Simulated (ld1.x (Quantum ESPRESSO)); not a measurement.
# Run report: C, pseudopotential generation

Carbon (C, Z = 6), core [He], reference valence 2s2 2p1 (an ion of charge +1), valence charge 4. Computed at this level: ultrasoft potential, PBE, scalar-relativistic, made with ld1.x (Quantum ESPRESSO) 7.5.

Input file:
```
 &input
   title='C', zed=6., rel=1, dft='PBE', iswitch=3,
   config='[He] 2s2 2p1 3d-2',
   nld=3, rlderiv=3.05, eminld=-4.0, emaxld=5.0, deld=0.02
 /
 &inputp
   pseudotype=3, tm=.true., lloc=-1, rcloc=1.10,
   nlcc=.false.,
   file_pseudopw='C.UPF', file_wfcaegen='ae.wfc', file_wfcncgen='nc.wfc', file_beta='beta', file_chi='chi', file_wfcusgen='us.wfc'
 /
5
2S  1  0   2.00   0.00  1.05  1.35  0.0
2S  1  0   0.00  -1.55  1.05  1.35  0.0
2P  2  1   1.00   0.00  2.45  2.80  0.0
2P  2  1   0.00   3.45  2.45  2.80  0.0
3D  3  2  -2.00   0.05  2.30  2.75  0.0
 &test
   configts(1)='2s2 2p1'
 /
```

Input of the test run:
```
 &input
   title='C', zed=6., rel=1, dft='PBE', iswitch=2,
   config='[He] 2s2 2p1 3d-2'
 /
 &test
   file_pseudo='C.UPF', nconf=8,
   configts(1)='2s2 2p1',
   configts(2)='2s2 2p2',
   configts(3)='2s2 2p0',
   configts(4)='2s1 2p0',
   configts(5)='2s0 2p4',
   configts(6)='2s1 2p2',
   configts(7)='2s2 2p1.5',
   configts(8)='2s1 2p3'
 /
```

Hardware: 1 CPU thread, shared host.

Run as:
```bash
ld1.x < C.in > C.out
```

Log:
```
     Program LD1 v.7.5

     !!!!!!!!!!!!!!!!!!! WARNING !!!!!!!!!!!!!!!!!!!!!!!
     Message from routine ld1_readin:
     US requires at least two energies per channel 3D
     !!!!!!!!!!!!!!!!!!!!!!!!!!!!!!!!!!!!!!!!!!!!!!!!!!!
     --------------------------- All-electron run ----------------------------

     C
     scalar relativistic calculation

     atomic number is  6.00
     dft =PBE   lsd =0 sic =0 latt =0  beta=0.20 tr2=1.0E-14
     Exchange-correlation= PBE
                           (   1   4   3   4   0   0   0)
     mesh =1073 r(mesh) = 100.30751 a.u. xmin = -7.00 dx = 0.01250
     1 Ry =  13.60569312 eV, c = 137.03599908

     n l     nl                  e(Ry)          e(Ha)          e(eV)
     1 0     1S 1( 2.00)       -21.1966       -10.5983      -288.3940
     2 0     2S 1( 2.00)        -1.8932        -0.9466       -25.7584
     2 1     2P 1( 1.00)        -1.2498        -0.6249       -17.0049

     final scf error:  8.6E-15 reached in  21 iterations

     Etot =     -74.731642 Ry,     -37.365821 Ha,   -1016.775790 eV

     Ekin =      74.574708 Ry,      37.287354 Ha,    1014.640592 eV
     Encl =    -169.742865 Ry,     -84.871432 Ha,   -2309.469330 eV
     Eh   =      29.957005 Ry,      14.978502 Ha,     407.585813 eV
     Exc  =      -9.520490 Ry,      -4.760245 Ha,    -129.532864 eV

     normalization and overlap integrals

     s(1S/1S) =  1.000000  <r> =   0.2705  <r2> =    0.0992  r(max) =   0.1730
     s(2S/2S) =  1.000000  <r> =   1.4629  <r2> =    2.5502  r(max) =   1.1714
     s(2P/2P) =  1.000000  <r> =   1.5048  <r2> =    2.8401  r(max) =   1.1143

     ------------------------ End of All-electron run ------------------------

     --------------------- Generating US pseudopotential ---------------------

      Generating local potential from pseudized AE potential:
      Matching radius rcloc =   1.1000

      Local pseudo, rcloc= 1.087 Estimated cut-off energy=    19.56 Ry

      Wfc   2S  rcut= 1.060  Using Troullier-Martins method
      Wfc-us  2S rcutus= 1.361  Estimated cut-off energy=    24.85 Ry

      Wfc   2S  rcut= 1.060  Using Troullier-Martins method
      Wfc-us  2S rcutus= 1.361  Estimated cut-off energy=    25.58 Ry

      Wfc   2P  rcut= 2.480  Using Troullier-Martins method
      Wfc-us  2P rcutus= 2.810  Estimated cut-off energy=    10.55 Ry

      Wfc   2P  rcut= 2.480  Using Troullier-Martins method
      Wfc-us  2P rcutus= 2.810  Estimated cut-off energy=    16.77 Ry

      Wfc   3D  rcut= 2.301  Using Troullier-Martins method
      Wfc-us  3D rcutus= 2.741  Estimated cut-off energy=    14.33 Ry

     ------------------- End of pseudopotential generation -------------------

     --------------------------- All-electron run ----------------------------

     C
     scalar relativistic calculation

     atomic number is  6.00
     dft =PBE   lsd =0 sic =0 latt =0  beta=0.20 tr2=1.0E-14
     Exchange-correlation= PBE
                           (   1   4   3   4   0   0   0)
     mesh =1073 r(mesh) = 100.30751 a.u. xmin = -7.00 dx = 0.01250
     1 Ry =  13.60569312 eV, c = 137.03599908

     n l     nl                  e(Ry)          e(Ha)          e(eV)
     1 0     1S 1( 2.00)       -21.1966       -10.5983      -288.3940
     2 0     2S 1( 2.00)        -1.8932        -0.9466       -25.7584
     2 1     2P 1( 1.00)        -1.2498        -0.6249       -17.0049

     final scf error:  8.6E-15 reached in  21 iterations

     Etot =     -74.731642 Ry,     -37.365821 Ha,   -1016.775790 eV

     Ekin =      74.574708 Ry,      37.287354 Ha,    1014.640592 eV
     Encl =    -169.742865 Ry,     -84.871432 Ha,   -2309.469330 eV
     Eh   =      29.957005 Ry,      14.978502 Ha,     407.585813 eV
     Exc  =      -9.520490 Ry,      -4.760245 Ha,    -129.532864 eV

     normalization and overlap integrals

     s(1S/1S) =  1.000000  <r> =   0.2705  <r2> =    0.0992  r(max) =   0.1730
     s(2S/2S) =  1.000000  <r> =   1.4629  <r2> =    2.5502  r(max) =   1.1714
     s(2P/2P) =  1.000000  <r> =   1.5048  <r2> =    2.8401  r(max) =   1.1143

     ------------------------ End of All-electron run ------------------------

     Computing logarithmic derivative in   3.04807
     Computing logarithmic derivative in   3.04807
     Computing the partial wave expansion
     R is outside the sphere for l=    0 j= 0.00
     R is outside the sphere for l=    0 j= 0.00
     R is outside the sphere for l=    1 j= 0.00
     R is outside the sphere for l=    1 j= 0.00
     R is outside the sphere for l=    2 j= 0.00

     ---------------------- Testing the pseudopotential ----------------------

     C
     scalar relativistic calculation

     atomic number is  6.00   valence charge is  4.00
     dft =PBE   lsd =0 sic =0 latt =0  beta=0.20 tr2=1.0E-14
     mesh =1073 r(mesh) = 100.30751 xmin = -7.00 dx = 0.01250

     n l     nl             e AE (Ry)        e PS (Ry)    De AE-PS (Ry)
     1 0     2S   1( 2.00)       -1.89321       -1.89321        0.00001
     2 1     2P   1( 1.00)       -1.24984       -1.24984       -0.00000

     eps = 4.6E-16  iter =  4

     Etot =     -74.731642 Ry,     -37.365821 Ha,   -1016.775790 eV
     Etotps =    -9.878222 Ry,      -4.939111 Ha,    -134.400063 eV

     Ekin =       3.057419 Ry,       1.528710 Ha,      41.598306 eV
     Encl =     -18.903974 Ry,      -9.451987 Ha,    -257.201675 eV
     Ehrt =       5.468111 Ry,       2.734056 Ha,      74.397442 eV
     Ecxc =      -2.170772 Ry,      -1.085386 Ha,     -29.534864 eV
     Epseu=       2.670994 Ry,       1.335497 Ha,      36.340729 eV

     ---------------------- End of pseudopotential test ----------------------
```

Output of the test run (extracts):
```
     ---------------------- Testing the pseudopotential ----------------------

     C
     scalar relativistic calculation

     atomic number is  6.00   valence charge is  4.00
     dft =PBE   lsd =0 sic =0 latt =0  beta=0.20 tr2=1.0E-14
     mesh =1073 r(mesh) = 100.30751 xmin = -7.00 dx = 0.01250

     n l     nl             e AE (Ry)        e PS (Ry)    De AE-PS (Ry)
     1 0     2S   1( 2.00)       -1.89321       -1.89321        0.00001
     2 1     2P   1( 1.00)       -1.24984       -1.24984       -0.00000

     eps = 4.6E-16  iter =  4

     Etot =     -74.731642 Ry,     -37.365821 Ha,   -1016.775790 eV
     Etotps =    -9.878222 Ry,      -4.939111 Ha,    -134.400063 eV

     Ekin =       3.057419 Ry,       1.528710 Ha,      41.598306 eV
     Encl =     -18.903974 Ry,      -9.451987 Ha,    -257.201675 eV
     Ehrt =       5.468111 Ry,       2.734056 Ha,      74.397442 eV
     Ecxc =      -2.170772 Ry,      -1.085386 Ha,     -29.534864 eV
     Epseu=       2.670994 Ry,       1.335497 Ha,      36.340729 eV

     ---------------------- End of pseudopotential test ----------------------

     ---------------------- Testing the pseudopotential ----------------------

     C
     scalar relativistic calculation

     atomic number is  6.00   valence charge is  4.00
     dft =PBE   lsd =0 sic =0 latt =0  beta=0.20 tr2=1.0E-14
     mesh =1073 r(mesh) = 100.30751 xmin = -7.00 dx = 0.01250

     n l     nl             e AE (Ry)        e PS (Ry)    De AE-PS (Ry)
     1 0     2S   1( 2.00)       -1.01067       -0.98368       -0.02699  !
     2 1     2P   1( 2.00)       -0.38849       -0.36377       -0.02472  !

     eps = 7.2E-15  iter = 41

     Etot =     -75.529950 Ry,     -37.764975 Ha,   -1027.637315 eV
     Etotps =   -10.666249 Ry,      -5.333124 Ha,    -145.121708 eV
     dEtot_ae =      -0.798307 Ry
     dEtot_ps =      -0.788026 Ry,   Delta E=      -0.010281 Ry

     Ekin =       3.336456 Ry,       1.668228 Ha,      45.394791 eV
     Encl =     -23.587260 Ry,     -11.793630 Ha,    -320.921015 eV
     Ehrt =       8.800305 Ry,       4.400152 Ha,     119.734244 eV
     Ecxc =      -2.856487 Ry,      -1.428244 Ha,     -38.864491 eV
     Epseu=       3.640738 Ry,       1.820369 Ha,      49.534762 eV

     ---------------------- End of pseudopotential test ----------------------

     ---------------------- Testing the pseudopotential ----------------------

     C
     scalar relativistic calculation

     atomic number is  6.00   valence charge is  4.00
     dft =PBE   lsd =0 sic =0 latt =0  beta=0.20 tr2=1.0E-14
     mesh =1073 r(mesh) = 100.30751 xmin = -7.00 dx = 0.01250

     n l     nl             e AE (Ry)        e PS (Ry)    De AE-PS (Ry)
     1 0     2S   1( 2.00)       -2.96779       -2.94457       -0.02322  !
     2 1     2P   1( 0.00)       -2.33472       -2.27476       -0.05996  !

     eps = 8.8E-15  iter = 20

     Etot =     -72.956190 Ry,     -36.478095 Ha,    -992.619534 eV
     Etotps =    -8.121713 Ry,      -4.060857 Ha,    -110.501535 eV
     dEtot_ae =       1.775452 Ry
     dEtot_ps =       1.756509 Ry,   Delta E=       0.018943 Ry

     Ekin =       2.661315 Ry,       1.330658 Ha,      36.209040 eV
     Encl =     -13.420259 Ry,      -6.710130 Ha,    -182.591929 eV
     Ehrt =       2.630040 Ry,       1.315020 Ha,      35.783520 eV
     Ecxc =      -1.389121 Ry,      -0.694561 Ha,     -18.899958 eV
     Epseu=       1.396312 Ry,       0.698156 Ha,      18.997793 eV

     ---------------------- End of pseudopotential test ----------------------

     ---------------------- Testing the pseudopotential ----------------------

     C
     scalar relativistic calculation

     atomic number is  6.00   valence charge is  4.00
     dft =PBE   lsd =0 sic =0 latt =0  beta=0.20 tr2=1.0E-14
     mesh =1073 r(mesh) = 100.30751 xmin = -7.00 dx = 0.01250

     n l     nl             e AE (Ry)        e PS (Ry)    De AE-PS (Ry)
     1 0     2S   1( 1.00)       -4.12371       -4.08464       -0.03907  !
     2 1     2P   1( 0.00)       -3.53554       -3.37285       -0.16269  !

     eps = 6.9E-15  iter = 18

     Etot =     -69.413985 Ry,     -34.706993 Ha,    -944.425378 eV
     Etotps =    -4.609445 Ry,      -2.304722 Ha,     -62.714693 eV
     dEtot_ae =       5.317657 Ry
     dEtot_ps =       5.268778 Ry,   Delta E=       0.048880 Ry

     Ekin =       1.532570 Ry,       0.766285 Ha,      20.851673 eV
     Encl =      -7.015505 Ry,      -3.507752 Ha,     -95.450808 eV
     Ehrt =       0.694196 Ry,       0.347098 Ha,       9.445017 eV
     Ecxc =      -0.601596 Ry,      -0.300798 Ha,      -8.185133 eV
     Epseu=       0.780891 Ry,       0.390445 Ha,      10.624558 eV

     ---------------------- End of pseudopotential test ----------------------

     ---------------------- Testing the pseudopotential ----------------------

     C
     scalar relativistic calculation

     atomic number is  6.00   valence charge is  4.00
     dft =PBE   lsd =0 sic =0 latt =0  beta=0.20 tr2=1.0E-14
     mesh =1073 r(mesh) = 100.30751 xmin = -7.00 dx = 0.01250

     n l     nl             e AE (Ry)        e PS (Ry)    De AE-PS (Ry)
     1 0     2S   1( 0.00)       -1.07284       -1.03931       -0.03352  !
     2 1     2P   1( 4.00)       -0.44775       -0.41745       -0.03030  !

     eps = 3.6E-15  iter = 16

     Etot =     -74.282291 Ry,     -37.141146 Ha,   -1010.662061 eV
     Etotps =    -9.424497 Ry,      -4.712248 Ha,    -128.226807 eV
     dEtot_ae =       0.449351 Ry
     dEtot_ps =       0.453726 Ry,   Delta E=      -0.004375 Ry

     Ekin =       2.863920 Ry,       1.431960 Ha,      38.965616 eV
     Encl =     -23.279561 Ry,     -11.639780 Ha,    -316.734562 eV
     Ehrt =       8.562014 Ry,       4.281007 Ha,     116.492131 eV
     Ecxc =      -2.789115 Ry,      -1.394557 Ha,     -37.947840 eV
     Epseu=       5.218246 Ry,       2.609123 Ha,      70.997848 eV

     ---------------------- End of pseudopotential test ----------------------

     ---------------------- Testing the pseudopotential ----------------------

     C
     scalar relativistic calculation

     atomic number is  6.00   valence charge is  4.00
     dft =PBE   lsd =0 sic =0 latt =0  beta=0.20 tr2=1.0E-14
     mesh =1073 r(mesh) = 100.30751 xmin = -7.00 dx = 0.01250

     n l     nl             e AE (Ry)        e PS (Ry)    De AE-PS (Ry)
     1 0     2S   1( 1.00)       -1.90007       -1.91471        0.01464  !
     2 1     2P   1( 2.00)       -1.25670       -1.27138        0.01468  !

     eps = 9.3E-15  iter = 25

     Etot =     -74.088243 Ry,     -37.044121 Ha,   -1008.021894 eV
     Etotps =    -9.234981 Ry,      -4.617490 Ha,    -125.648316 eV
     dEtot_ae =       0.643400 Ry
     dEtot_ps =       0.643242 Ry,   Delta E=       0.000158 Ry

     Ekin =       2.710686 Ry,       1.355343 Ha,      36.880768 eV
     Encl =     -18.701913 Ry,      -9.350957 Ha,    -254.452495 eV
     Ehrt =       5.395209 Ry,       2.697605 Ha,      73.405564 eV
     Ecxc =      -2.147415 Ry,      -1.073708 Ha,     -29.217076 eV
     Epseu=       3.508452 Ry,       1.754226 Ha,      47.734923 eV

     ---------------------- End of pseudopotential test ----------------------

     ---------------------- Testing the pseudopotential ----------------------

     C
     scalar relativistic calculation

     atomic number is  6.00   valence charge is  4.00
     dft =PBE   lsd =0 sic =0 latt =0  beta=0.20 tr2=1.0E-14
     mesh =1073 r(mesh) = 100.30751 xmin = -7.00 dx = 0.01250

     n l     nl             e AE (Ry)        e PS (Ry)    De AE-PS (Ry)
     1 0     2S   1( 2.00)       -1.42412       -1.41126       -0.01285  !
     2 1     2P   1( 1.50)       -0.78795       -0.77873       -0.00922  !

     eps = 7.0E-15  iter = 36

     Etot =     -75.238653 Ry,     -37.619327 Ha,   -1023.674027 eV
     Etotps =   -10.383600 Ry,      -5.191800 Ha,    -141.276073 eV
     dEtot_ae =      -0.507011 Ry
     dEtot_ps =      -0.505377 Ry,   Delta E=      -0.001634 Ry

     Ekin =       3.215048 Ry,       1.607524 Ha,      43.742956 eV
     Encl =     -21.401114 Ry,     -10.700557 Ha,    -291.176984 eV
     Ehrt =       7.127511 Ry,       3.563756 Ha,      96.974732 eV
     Ecxc =      -2.538507 Ry,      -1.269253 Ha,     -34.538145 eV
     Epseu=       3.213461 Ry,       1.606731 Ha,      43.721368 eV

     ---------------------- End of pseudopotential test ----------------------

     ---------------------- Testing the pseudopotential ----------------------

     C
     scalar relativistic calculation

     atomic number is  6.00   valence charge is  4.00
     dft =PBE   lsd =0 sic =0 latt =0  beta=0.20 tr2=1.0E-14
     mesh =1073 r(mesh) = 100.30751 xmin = -7.00 dx = 0.01250

     n l     nl             e AE (Ry)        e PS (Ry)    De AE-PS (Ry)
     1 0     2S   1( 1.00)       -1.04376       -1.01232       -0.03144  !
     2 1     2P   1( 3.00)       -0.41985       -0.39145       -0.02839  !

     eps = 6.5E-15  iter = 48

     Etot =     -74.906837 Ry,     -37.453419 Ha,   -1019.159437 eV
     Etotps =   -10.045875 Ry,      -5.022937 Ha,    -136.681090 eV
     dEtot_ae =      -0.175195 Ry
     dEtot_ps =      -0.167652 Ry,   Delta E=      -0.007542 Ry

     Ekin =       3.105841 Ry,       1.552921 Ha,      42.257120 eV
     Encl =     -23.433152 Ry,     -11.716576 Ha,    -318.824282 eV
     Ehrt =       8.676664 Ry,       4.338332 Ha,     118.052026 eV
     Ecxc =      -2.821297 Ry,      -1.410648 Ha,     -38.385695 eV
     Epseu=       4.426069 Ry,       2.213035 Ha,      60.219740 eV

     ---------------------- End of pseudopotential test ----------------------
```

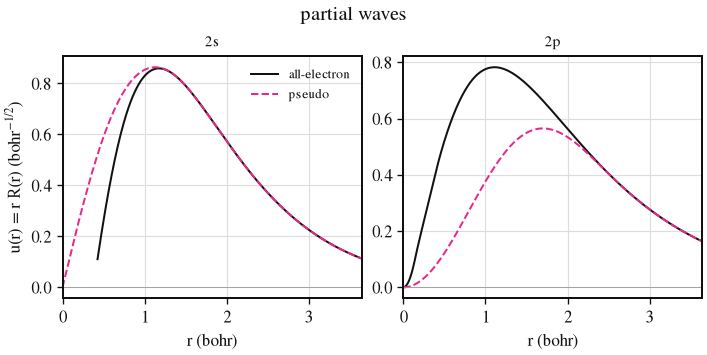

*All-electron valence functions (solid) with their pseudo partners (dashed). The innermost oscillations of some all-electron curves aren't drawn. Reference configuration 2s2 2p1.*

- Matching radii: 2s at 1.35 bohr; 2p at 2.80 bohr. The curves merge smoothly, so the plot gives these only roughly.
- Nodes of the pseudo-waves: 2s has no node; 2p has no node. In the spherical-Bessel test 2p stands at −1.337 Ry at the top cutoff of 400 Ry against −1.250 Ry all-electron. No cutoff can be given, and the search for ghost states has no verdict.

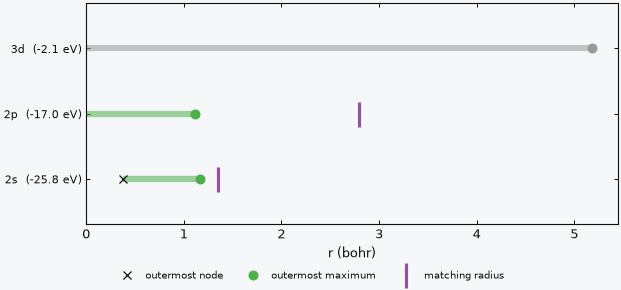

*Outer shells of the all-electron reference atom: each bar runs from the outermost node (or the nucleus) to the outermost maximum of u(r); the tick is the radius chosen for the pseudo-wave. Shells without a tick have no pseudo-wave of their own. Levels, nodes and maxima are from ld1.x, scalar-relativistic.*

- Radii against the shells: 2s: 1.35 bohr, outside the maximum; 2p: 2.80 bohr, outside the maximum.

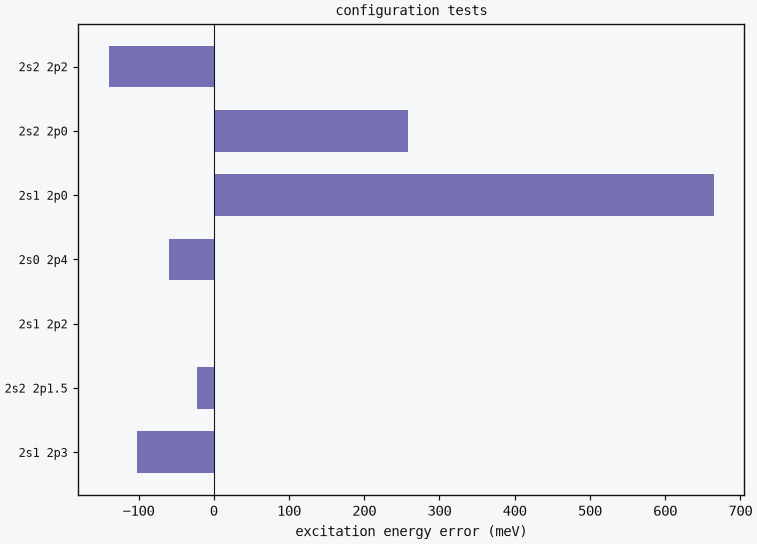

*Errors, all-electron minus pseudo, of the energies of valence configurations relative to the unpolarised reference 2s2 2p1.*

- Worst configuration: 2s1 2p0 (charge +3): the error is +665 meV on an all-electron energy of +72.35 eV relative to the reference, or 0.92 %.
- Configurations within 10 meV and within 50 meV: 1 and 2 of 7.
- Errors in meV: 2s2 2p2: -140; 2s2 2p0: +258; 2s1 2p0: +665; 2s0 2p4: -60; 2s1 2p2: +2.1; 2s2 2p1.5: -22; 2s1 2p3: -103.

Results in brief:

- outcome: generated; the Bessel test doesn't meet the 2p level
- largest excitation error: +665 meV (all-electron minus pseudo) for 2s1 2p0, out of 7 test configurations
- lowest eigenvalue of the overlap operator S in a Bessel basis (separate test): 0.53 (s channel)
- range over which the phases arctan(r u′/u) at the test radius agree within 0.05 rad (a looser test near the poles than one of phase shifts): s: over the whole range computed; p: up to about -0.5 Ry; d: up to about 0.3 Ry
- wall time: 1.2 s

Remarks:

An excitation error of 665 meV in its own tests makes this a poorly transferable potential. In the spherical-Bessel test 2p stands at −1.337 Ry at the top cutoff of 400 Ry against −1.250 Ry all-electron. No cutoff can be given, and the search for ghost states has no verdict.
